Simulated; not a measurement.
# Nudged elastic band of C2H5FSi

The run: nudged elastic band of C2H5FSi. Method and program: RKS PBE0-D4/def2-SVP.

One setting was made poor on purpose. It belongs to a series of runs on one base structure; here: band between the two ends. Figures and captions count atoms from 1; the log counts them from 0 in places.

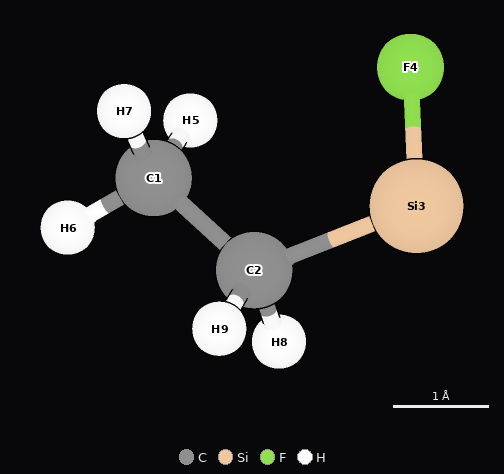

Figure 1. The structure as given in the input (ball-and-stick view, seen at a tilt; atoms are numbered from 1 in the order of the input). Bond lengths as drawn: C–C 1.52 Å, C–H 1.10 to 1.11 Å, C–Si 1.90 Å and F–Si 1.65 Å.

**The input**
```yaml
crystal:
  periodic: [false, false, false]
  atoms:
    - { symbol: C, position_ang: [-0.383783, 0.800891, -0.299016] }
    - { symbol: C, position_ang: [0.088809, -0.248141, 0.699856] }
    - { symbol: Si, position_ang: [1.183693, -1.677763, 0.089701] }
    - { symbol: F, position_ang: [0.890966, -1.565667, -1.526381] }
    - { symbol: H, position_ang: [-0.876985, 0.332876, -1.163288] }
    - { symbol: H, position_ang: [-1.092584, 1.512603, 0.152415] }
    - { symbol: H, position_ang: [0.460957, 1.386218, -0.694143] }
    - { symbol: H, position_ang: [-0.774927, -0.790189, 1.147269] }
    - { symbol: H, position_ang: [0.592354, 0.202771, 1.576587] }
basis:
  gaussian: { orbitals: def2-SVP }
hamiltonian:
  xc: pbe0
  dispersion: d4
neb:
  order_check: false
  images: 5
  f_tol: 0.05
  max_iterations: 60
  initial_path: idpp
  max_displacement: 0.5
  optimiser: lbfgs
  final_atoms:
    - { symbol: C, position_ang: [-0.50403154, 1.02406658, -0.25129518] }
    - { symbol: C, position_ang: [0.06434696, -0.27165321, 0.31581978] }
    - { symbol: Si, position_ang: [1.05800555, -1.34481172, -0.90150154] }
    - { symbol: F, position_ang: [1.43670902, -2.56303911, 0.13614799] }
    - { symbol: H, position_ang: [-1.19056677, 0.83455547, -1.09246042] }
    - { symbol: H, position_ang: [-1.06693036, 1.59584047, 0.50275719] }
    - { symbol: H, position_ang: [0.2908726, 1.68585124, -0.63202922] }
    - { symbol: H, position_ang: [-0.73240979, -0.92429634, 0.7256503] }
    - { symbol: H, position_ang: [0.73250433, -0.08291437, 1.1799111] }
```

Machine: 1 thread of an x86-64 CPU, shared host.

Run as:
```bash
dft run input.yaml --threads 1 --pin off --max-ram 2048MiB --backend cpu --events-out ev --progress --plain --runs-dir out
```

**Output**
```
Engine: dft, x86_64-unknown-linux-gnu
Functional definition: PBE0
  parameter a = 0.25
  parameter kappa = 0.804
  parameter beta = 0.06672455060314922
  exchange = (1 - a)*pbe_x(kappa = kappa, mu = beta*pi^2/3) + a*exact_x
  correlation = pbe_c(beta = beta)
913 factors; integrals over basis functions are off by at most 4.2e-4 eV
mean field evaluation 1: about -12728.6266 eV, gradient 5.5e1 eV
mean field evaluation 2: about -12722.6780 eV, gradient 7.5e1 eV
mean field evaluation 4: about -12735.5173 eV, gradient 4.2e0 eV
mean field evaluation 8: about -12735.5614 eV, gradient 1.5e-1 eV
mean field evaluation 16: about -12735.5615 eV, gradient 9.1e-6 eV
mean field -12735.56147927 eV, -468.0232518894 hartree, gradient 9.1e-6 eV, S^2 0.000000; 0 other end points of the search recorded, 0 dependent functions left out
the calculation of the forces begins
reference -12735.56150410 eV, -468.0232528020 hartree; 20, 20 occupied and 65, 65 virtual orbitals, 913 factors
913 factors; integrals over basis functions are off by at most 3.6e-4 eV
mean field -12735.55084235 eV, -468.0228609901 hartree, gradient 2.4e-5 eV, S^2 0.000000; 0 other end points of the search recorded, 0 dependent functions left out
[... from here on the field's lines of each further geometry are left out, up to the last ...]
NEB iter   1: max|band force component| = 4.443e-1 eV/Å  barrier→ = 0.1110 eV  barrier← = 0.0954 eV  CI = image 3  Δτ_max = 0.0091 Å  (176 SCF iters)
NEB iter   2: max|band force component| = 3.069e-1 eV/Å  barrier→ = 0.0996 eV  barrier← = 0.0841 eV  CI = image 3  Δτ_max = 0.0091 Å  (137 SCF iters)
NEB iter   3: max|band force component| = 2.425e-1 eV/Å  barrier→ = 0.0930 eV  barrier← = 0.0774 eV  CI = image 3  Δτ_max = 0.0250 Å  (130 SCF iters)
NEB iter   4: max|band force component| = 2.687e-1 eV/Å  barrier→ = 0.0831 eV  barrier← = 0.0675 eV  CI = image 3  Δτ_max = 0.0046 Å  (143 SCF iters)
NEB iter   5: max|band force component| = 1.189e-1 eV/Å  barrier→ = 0.0804 eV  barrier← = 0.0648 eV  CI = image 3  Δτ_max = 0.0032 Å  (122 SCF iters)
NEB iter   6: max|band force component| = 1.347e-1 eV/Å  barrier→ = 0.0793 eV  barrier← = 0.0637 eV  CI = image 3  Δτ_max = 0.0021 Å  (110 SCF iters)
NEB iter   7: max|band force component| = 1.070e-1 eV/Å  barrier→ = 0.0784 eV  barrier← = 0.0628 eV  CI = image 3  Δτ_max = 0.0102 Å  (103 SCF iters)
NEB iter   8: max|band force component| = 2.021e-1 eV/Å  barrier→ = 0.0758 eV  barrier← = 0.0603 eV  CI = image 3  Δτ_max = 0.0033 Å  (125 SCF iters)
NEB iter   9: max|band force component| = 9.067e-2 eV/Å  barrier→ = 0.0746 eV  barrier← = 0.0591 eV  CI = image 3  Δτ_max = 0.0025 Å  (112 SCF iters)
NEB iter  10: max|band force component| = 1.033e-1 eV/Å  barrier→ = 0.0740 eV  barrier← = 0.0585 eV  CI = image 3  Δτ_max = 0.0017 Å  (106 SCF iters)
NEB iter  11: max|band force component| = 9.373e-2 eV/Å  barrier→ = 0.0735 eV  barrier← = 0.0580 eV  CI = image 3  Δτ_max = 0.0082 Å  (103 SCF iters)
NEB iter  12: max|band force component| = 1.697e-1 eV/Å  barrier→ = 0.0721 eV  barrier← = 0.0566 eV  CI = image 3  Δτ_max = 0.0028 Å  (119 SCF iters)
NEB iter  13: max|band force component| = 7.936e-2 eV/Å  barrier→ = 0.0714 eV  barrier← = 0.0558 eV  CI = image 3  Δτ_max = 0.0022 Å  (111 SCF iters)
NEB iter  14: max|band force component| = 8.667e-2 eV/Å  barrier→ = 0.0710 eV  barrier← = 0.0554 eV  CI = image 3  Δτ_max = 0.0015 Å  (100 SCF iters)
NEB iter  15: max|band force component| = 8.061e-2 eV/Å  barrier→ = 0.0707 eV  barrier← = 0.0551 eV  CI = image 3  Δτ_max = 0.0071 Å  (100 SCF iters)
NEB iter  16: max|band force component| = 1.448e-1 eV/Å  barrier→ = 0.0697 eV  barrier← = 0.0542 eV  CI = image 3  Δτ_max = 0.0024 Å  (119 SCF iters)
NEB iter  17: max|band force component| = 7.004e-2 eV/Å  barrier→ = 0.0692 eV  barrier← = 0.0537 eV  CI = image 3  Δτ_max = 0.0018 Å  (108 SCF iters)
NEB iter  18: max|band force component| = 7.367e-2 eV/Å  barrier→ = 0.0690 eV  barrier← = 0.0534 eV  CI = image 3  Δτ_max = 0.0013 Å  (99 SCF iters)
NEB iter  19: max|band force component| = 6.984e-2 eV/Å  barrier→ = 0.0688 eV  barrier← = 0.0532 eV  CI = image 3  Δτ_max = 0.0062 Å  (99 SCF iters)
NEB iter  20: max|band force component| = 1.242e-1 eV/Å  barrier→ = 0.0681 eV  barrier← = 0.0526 eV  CI = image 3  Δτ_max = 0.0021 Å  (114 SCF iters)
NEB iter  21: max|band force component| = 6.161e-2 eV/Å  barrier→ = 0.0678 eV  barrier← = 0.0522 eV  CI = image 3  Δτ_max = 0.0016 Å  (103 SCF iters)
NEB iter  22: max|band force component| = 6.317e-2 eV/Å  barrier→ = 0.0676 eV  barrier← = 0.0520 eV  CI = image 3  Δτ_max = 0.0011 Å  (98 SCF iters)
NEB iter  23: max|band force component| = 6.072e-2 eV/Å  barrier→ = 0.0674 eV  barrier← = 0.0519 eV  CI = image 3  Δτ_max = 0.0054 Å  (98 SCF iters)
NEB iter  24: max|band force component| = 1.072e-1 eV/Å  barrier→ = 0.0670 eV  barrier← = 0.0515 eV  CI = image 3  Δτ_max = 0.0018 Å  (110 SCF iters)
NEB iter  25: max|band force component| = 5.418e-2 eV/Å  barrier→ = 0.0668 eV  barrier← = 0.0512 eV  CI = image 3  Δτ_max = 0.0014 Å  (104 SCF iters)
NEB iter  26: max|band force component| = 5.463e-2 eV/Å  barrier→ = 0.0666 eV  barrier← = 0.0511 eV  CI = image 3  Δτ_max = 0.0010 Å  (97 SCF iters)
NEB iter  27: max|band force component| = 5.299e-2 eV/Å  barrier→ = 0.0665 eV  barrier← = 0.0510 eV  CI = image 3  Δτ_max = 0.0048 Å  (98 SCF iters)
NEB iter  28: max|band force component| = 9.299e-2 eV/Å  barrier→ = 0.0662 eV  barrier← = 0.0507 eV  CI = image 3  Δτ_max = 0.0016 Å  (112 SCF iters)
NEB iter  29: max|band force component| = 4.766e-2 eV/Å  barrier→ = 0.0660 eV  barrier← = 0.0505 eV  CI = image 3  Δτ_max = 0.0606 Å  (98 SCF iters)
NEB iter  30: max|band force component| = 2.311e-1 eV/Å  barrier→ = 0.0648 eV  barrier← = 0.0493 eV  CI = image 3  Δτ_max = 0.0751 Å  (30 SCF iters)
the calculation of the forces begins
reference -12735.53776876 eV, -468.0223805443 hartree; 20, 20 occupied and 65, 65 virtual orbitals, 913 factors
913 factors; integrals over basis functions are off by at most 3.4e-4 eV
mean field evaluation 928: about -12735.4995 eV, gradient 1.7e-4 eV
mean field -12735.49952785 eV, -468.0209752170 hartree, gradient 8.6e-5 eV, S^2 0.000000; 1 other end points of the search recorded, 0 dependent functions left out
the calculation of the forces begins
reference -12735.49955283 eV, -468.0209761348 hartree; 20, 20 occupied and 65, 65 virtual orbitals, 913 factors
NEB iter  31: max|band force component| = 3.276e-2 eV/Å  barrier→ = 0.0649 eV  barrier← = 0.0493 eV  CI = image 3  Δτ_max = 0.0000 Å  (263 SCF iters)
```

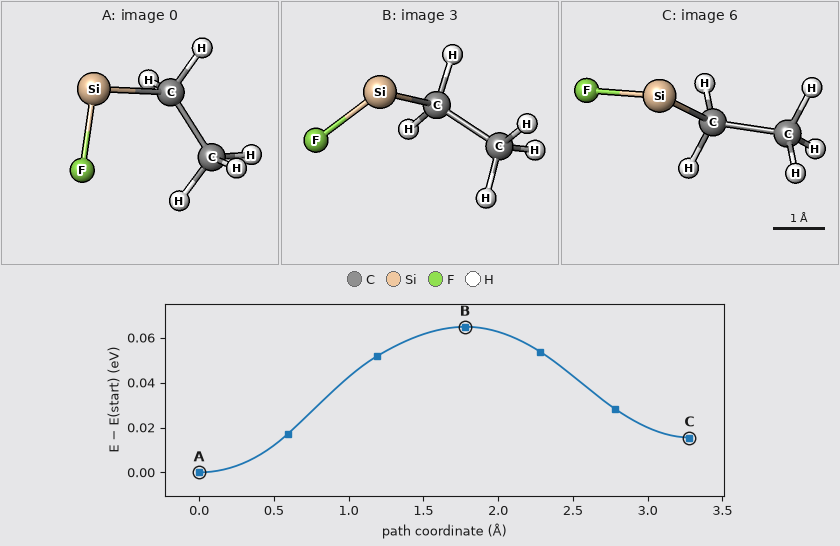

Figure 2. Images of the last band (counted from 0; ball-and-stick, seen at a tilt) above the energy along the path; the line is a cubic interpolation that uses the forces. The highest image is number 3, 0.065 eV above the start and 0.049 eV above the end (the climbing image); the end lies 0.016 eV above the start. The path is 3.28 Å long. The band converged in 31 iterations.

```
Total energy: -12735.63309708 eV, -468.0258837957 hartree
Atom 0 at    -0.258362     1.013789    -0.199835 Å, force    -0.004819    -0.005399    -0.003531 eV/Å
Atom 1 at     0.006089    -0.312287     0.524750 Å, force    -0.006224     0.000950    -0.009138 eV/Å
Atom 2 at     1.391295    -1.293873    -0.344955 Å, force     0.021667    -0.000131     0.001391 eV/Å
Atom 3 at     0.508981    -2.531922    -0.971395 Å, force    -0.007889     0.012827     0.008642 eV/Å
Atom 4 at    -0.663483     0.852563    -1.211900 Å, force     0.000765     0.001189     0.001566 eV/Å
Atom 5 at    -0.988005     1.634808     0.342807 Å, force     0.001259    -0.002067     0.001841 eV/Å
Atom 6 at     0.658890     1.616871    -0.308519 Å, force     0.002453     0.000400    -0.000613 eV/Å
Atom 7 at    -0.911584    -0.920139     0.593600 Å, force    -0.011740     0.000470     0.005693 eV/Å
Atom 8 at     0.344679    -0.106211     1.558448 Å, force     0.004529    -0.008240    -0.005851 eV/Å
Dipole moment:    -0.097506     0.282167     0.188424 e Å
this run last wrote the band of iteration 31 to [file]; this run last wrote the band within `neb.f_tol` of iteration 29 to [file]
```

**The last band as extended XYZ (Å, eV, eV/Å)**
```
9
Properties=species:S:1:pos:R:3:forces:R:3 image=0 energy=-12735.69795
C    -0.3838    0.8009   -0.2990    0.0066  -0.0072   0.0009
C     0.0888   -0.2481    0.6999   -0.0038   0.0106  -0.0030
Si    1.1837   -1.6778    0.0897   -0.0025  -0.0032  -0.0032
F     0.8910   -1.5657   -1.5264    0.0016  -0.0010   0.0008
H    -0.8770    0.3329   -1.1633   -0.0028  -0.0022  -0.0033
H    -1.0926    1.5126    0.1524   -0.0027   0.0024   0.0029
H     0.4610    1.3862   -0.6941    0.0003   0.0021   0.0008
H    -0.7749   -0.7902    1.1473    0.0036  -0.0014   0.0001
H     0.5924    0.2028    1.5766   -0.0005   0.0000   0.0039
9
Properties=species:S:1:pos:R:3:forces:R:3 image=1 energy=-12735.68079
C    -0.3229    0.8680   -0.2763    0.0102  -0.0011  -0.0092
C     0.1029   -0.2513    0.6711   -0.0278  -0.0255   0.0271
Si    1.3141   -1.5629    0.0192    0.0077  -0.0292   0.0204
F     0.5815   -1.8619   -1.4240   -0.0027   0.0458  -0.0326
H    -0.7328    0.4608   -1.2122    0.0026  -0.0164  -0.0027
H    -1.0895    1.5169    0.1757   -0.0072  -0.0073  -0.0132
H     0.5283    1.5144   -0.5445   -0.0038   0.0004  -0.0014
H    -0.7780   -0.8745    0.9448    0.0031   0.0229   0.0177
H     0.4849    0.1441    1.6291    0.0180   0.0104  -0.0062
9
Properties=species:S:1:pos:R:3:forces:R:3 image=2 energy=-12735.64630
C    -0.2818    0.9343   -0.2391    0.0037  -0.0123   0.0170
C     0.0582   -0.2900    0.6202   -0.0303  -0.0226   0.0182
Si    1.4119   -1.3815   -0.1601    0.0044   0.0101   0.0031
F     0.4680   -2.2011   -1.2293   -0.0057   0.0249  -0.0274
H    -0.6886    0.6389   -1.2185    0.0006  -0.0139  -0.0117
H    -1.0339    1.5733    0.2506    0.0046  -0.0168  -0.0192
H     0.6010    1.5681   -0.4247    0.0135   0.0052  -0.0105
H    -0.8411   -0.9176    0.7615   -0.0045   0.0131   0.0171
H     0.3948    0.0293    1.6223    0.0138   0.0124   0.0134
9
Properties=species:S:1:pos:R:3:forces:R:3 image=3 energy=-12735.63307
C    -0.2584    1.0138   -0.1998   -0.0048  -0.0054  -0.0035
C     0.0061   -0.3123    0.5248   -0.0062   0.0009  -0.0091
Si    1.3913   -1.2939   -0.3450    0.0217  -0.0001   0.0014
F     0.5090   -2.5319   -0.9714   -0.0079   0.0128   0.0086
H    -0.6635    0.8526   -1.2119    0.0008   0.0012   0.0016
H    -0.9880    1.6348    0.3428    0.0013  -0.0021   0.0018
H     0.6589    1.6169   -0.3085    0.0025   0.0004  -0.0006
H    -0.9116   -0.9201    0.5936   -0.0117   0.0005   0.0057
H     0.3447   -0.1062    1.5584    0.0045  -0.0082  -0.0059
9
Properties=species:S:1:pos:R:3:forces:R:3 image=4 energy=-12735.64410
C    -0.2384    1.0799   -0.1680    0.0002   0.0006   0.0213
C    -0.0348   -0.3222    0.4118   -0.0007   0.0295  -0.0419
Si    1.3412   -1.2960   -0.4790   -0.0039   0.0098  -0.0116
F     0.5683   -2.7290   -0.7042    0.0049  -0.0172   0.0270
H    -0.6248    1.0428   -1.1992   -0.0009   0.0008   0.0033
H    -0.9576    1.6677    0.4233    0.0028   0.0034   0.0040
H     0.7029    1.6539   -0.1966    0.0000  -0.0011  -0.0027
H    -0.9728   -0.9028    0.4294    0.0017  -0.0044  -0.0051
H     0.3045   -0.2408    1.4653   -0.0041  -0.0215   0.0058
9
Properties=species:S:1:pos:R:3:forces:R:3 image=5 energy=-12735.66951
C    -0.2122    1.1282   -0.1311   -0.0007  -0.0037   0.0079
C    -0.0755   -0.3293    0.3019    0.0017   0.0226  -0.0290
Si    1.2498   -1.3124   -0.6470   -0.0033   0.0047  -0.0151
F     0.6559   -2.8273   -0.4146    0.0056  -0.0086   0.0349
H    -0.5670    1.2095   -1.1713   -0.0033   0.0057   0.0053
H    -0.9258    1.6836    0.4967    0.0038   0.0008   0.0098
H     0.7509    1.6625   -0.0796    0.0004   0.0006   0.0003
H    -1.0366   -0.8726    0.2648   -0.0027  -0.0022  -0.0109
H     0.2490   -0.3887    1.3631   -0.0017  -0.0199  -0.0031
9
Properties=species:S:1:pos:R:3:forces:R:3 image=6 energy=-12735.68239
C    -0.4779    1.0226   -0.3042    0.0014  -0.0004  -0.0025
C     0.0342   -0.2699    0.3210    0.0015  -0.0013  -0.0015
Si    1.1372   -1.3497   -0.7916   -0.0072   0.0088   0.0045
F     1.4163   -2.5621    0.2837    0.0000  -0.0014   0.0021
H    -1.0825    0.8284   -1.2050   -0.0001  -0.0010   0.0011
H    -1.1088    1.5985    0.3905    0.0006  -0.0007  -0.0005
H     0.3496    1.6823   -0.6122    0.0002  -0.0008   0.0010
H    -0.7979   -0.9203    0.6578    0.0022  -0.0015  -0.0020
H     0.6183   -0.0763    1.2430    0.0013  -0.0019  -0.0023
```

**Summary**

| quantity | value |
| --- | --- |
| outcome | converged |
| highest image above the start | 0.065 eV |
| highest image above the end | 0.049 eV |
| wall time | 4.2 min |
| peak memory | 0.18 GiB |

A deliberately poor setting: step length. Whether the highest image is a saddle point, and of what order, was not checked.
